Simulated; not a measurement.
# What passes: linear In chain; HH set into the chain

The transmission of a linear In chain; HH set into the chain, at zero bias (PBE). The grey steps count the channels that the perfect lead has open at each energy, the most that could pass. Spin–orbit coupling is left out. Both spins are treated alike.

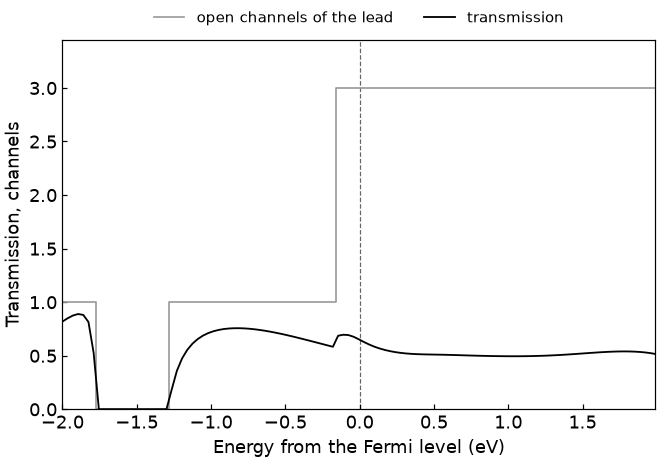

At the Fermi level the lead offers three channels for each spin, of which 0.652 gets through. That makes a conductance of 0.652 G₀ (G₀ = 2e²/h). Within this window the smallest share passes near 1.0 eV: 0.49 of three channels. The leads are straight, evenly spaced chains, which a free chain of such atoms needn't be.

Unless a measurement is named, the values are calculated.

Measured cost: 15 s on 4 threads of AMD EPYC 9R45 (Zen 5), shared host (SCF, transmission and DOS, PBE, In6H, 14 atoms, k-mesh 1×1×4, cutoff 420 eV).
